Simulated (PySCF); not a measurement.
**BSi₂H₅: excited-state calculation**

- system: BSi₂H₅
- method: TDDFT CAM-B3LYP/def2-SVPD, vertical, gas phase, core orbitals frozen in the response (PySCF 2.14.0)

The geometry comes from this level: PBE0-D3(BJ)/def2-SVP.

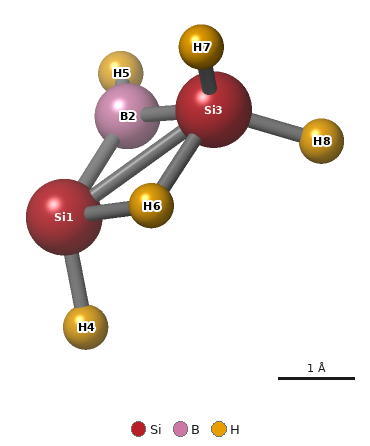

Figure 1. The input geometry (ball-and-stick view, seen at a tilt; atoms are numbered from 1 in the order of the input).

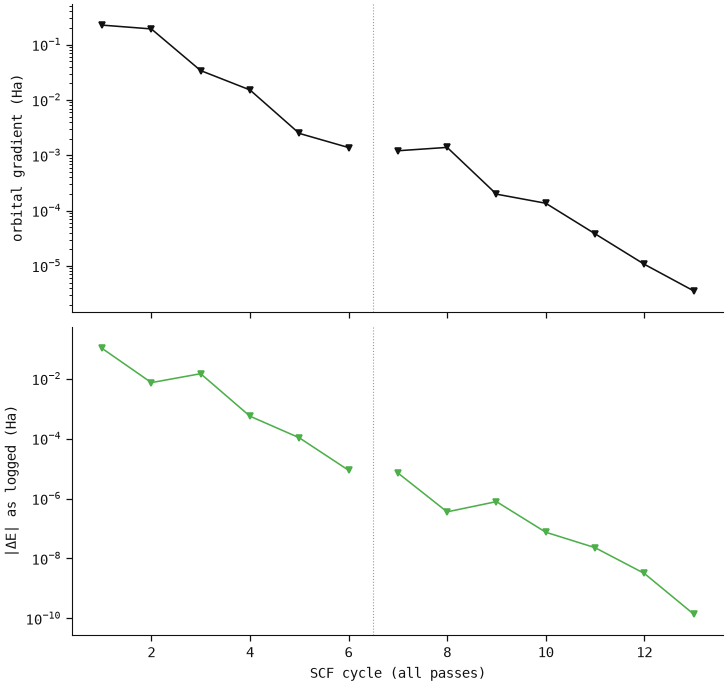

Figure 2. Convergence of the self-consistent field: orbital gradient and size of the energy change against the SCF cycle. The dotted line marks the change from a coarse to the final integration grid. The first 6 cycles use a coarse grid, the final grid takes over at cycle 7, and the field converges after 13 cycles in all.

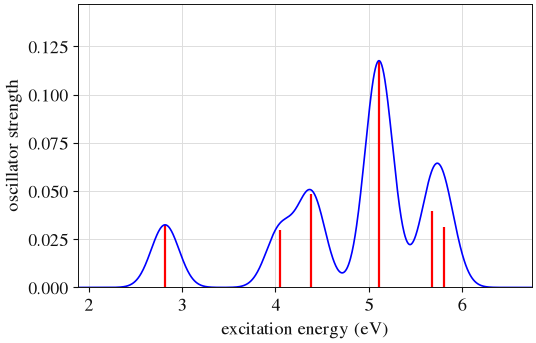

Figure 3. Computed excitations as sticks (degenerate states added up, dark ones marked on the axis), with a Gaussian envelope of 0.35 eV full width at half maximum, scaled to the tallest. Of the 6 states the lowest lies at 2.82 eV (f = 0.032); the strongest line is at 5.11 eV, or 243 nm (f = 0.118).

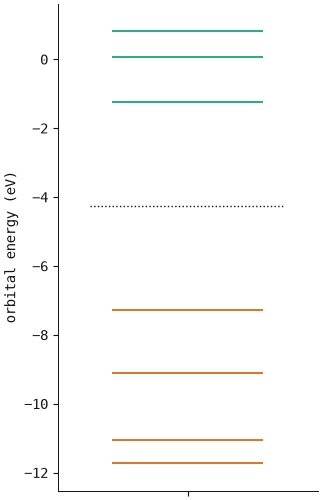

Figure 4. Orbital energies near the frontier; the dotted line parts filled from empty levels, and levels within 0.02 eV of each other stand side by side. Highest filled −7.29 eV, lowest empty −1.25 eV, 6.04 eV apart.

The input and output of the run follow.

Input file
```
{"job": {"kind": "uv", "xc": "CAM-B3LYP", "basis": "def2-SVPD", "nstates": 6, "ntriplets": 2, "ip": true}, "charge": 0, "multiplicity": 1}
Si    -0.837472    -1.225890    -0.361102
B     -0.452220    -0.227305     1.207435
Si     0.857288     0.581058    -0.009817
H     -1.988086    -0.874841    -1.257826
H     -0.766178    -0.125985     2.358228
H      0.286537    -0.337337    -1.285984
H      2.263268     0.163760    -0.291746
H      0.682814     2.017958    -0.386841
```

The first line tells a small driver script what to run in PySCF; the rest is the geometry in Å.

Launched with:
```bash
OMP_NUM_THREADS=1 python <driver script> task.json out
```

Log
```
coarse grid: 7440 points
cycle   1  E = -606.4126320984  dE =  1.029e-01  |g| = 2.255e-01  |ddm| = 3.083e+00
cycle   2  E = -606.4200177993  dE = -7.386e-03  |g| = 1.924e-01  |ddm| = 7.853e-01
cycle   3  E = -606.4346910031  dE = -1.467e-02  |g| = 3.398e-02  |ddm| = 4.234e-01
cycle   4  E = -606.4352507558  dE = -5.598e-04  |g| = 1.519e-02  |ddm| = 1.048e-01
cycle   5  E = -606.4353573534  dE = -1.066e-04  |g| = 2.488e-03  |ddm| = 3.543e-02
cycle   6  E = -606.4353661303  dE = -8.777e-06  |g| = 1.380e-03  |ddm| = 1.200e-02
final grid: 61920 points
cycle   7  E = -606.5148220240  dE = -7.133e-06  |g| = 1.207e-03  |ddm| = 2.487e-02
cycle   8  E = -606.5148223822  dE = -3.582e-07  |g| = 1.389e-03  |ddm| = 5.434e-03
cycle   9  E = -606.5148231700  dE = -7.878e-07  |g| = 1.983e-04  |ddm| = 2.597e-03
cycle  10  E = -606.5148232449  dE = -7.492e-08  |g| = 1.358e-04  |ddm| = 1.094e-03
cycle  11  E = -606.5148232678  dE = -2.286e-08  |g| = 3.810e-05  |ddm| = 6.205e-04
cycle  12  E = -606.5148232709  dE = -3.153e-09  |g| = 1.071e-05  |ddm| = 2.729e-04
cycle  13  E = -606.5148232710  dE = -1.385e-10  |g| = 3.541e-06  |ddm| = 5.042e-05
converged SCF energy = -606.5148232710

Static polarisability (au): isotropic 82.710, principal 65.124 76.950 106.058

Singlet excitations
state   eV       nm        f      main configurations
  1   2.8171    440.1   0.03248   H->L 0.85, H-1->L 0.12
  2   4.0476    306.3   0.02969   H->L+1 0.93
  3   4.3861    282.7   0.04825   H-1->L 0.78, H->L 0.09
  4   5.1110    242.6   0.11760   H->L+2 0.77
  5   5.6803    218.3   0.03970   H->L+3 0.73, H->L+4 0.12
  6   5.8122    213.3   0.03126   H-1->L+1 0.54, H->L+4 0.34

Triplet excitations (Tamm-Dancoff, eV): 1.6148 3.2827
Vertical ionisation energy (delta-SCF) = 8.0511 eV
Vertical electron affinity (delta-SCF) = 0.6070 eV
```

Summary

```csv
quantity,value
outcome,converged
total energy,−606.514823 hartree
HOMO,−7.29 eV
LUMO,−1.25 eV
dipole moment,1.03 D
mean polarisability,82.71 a.u.
vertical ionisation energy,8.05 eV
vertical electron affinity,0.61 eV
lowest singlet excitation,2.82 eV
hardware,"1 CPU thread, shared host"
wall time,15 s
peak memory,0.51 GiB
```

Hardware used: one thread of Arm Neoverse V2. The machine was shared with other jobs.
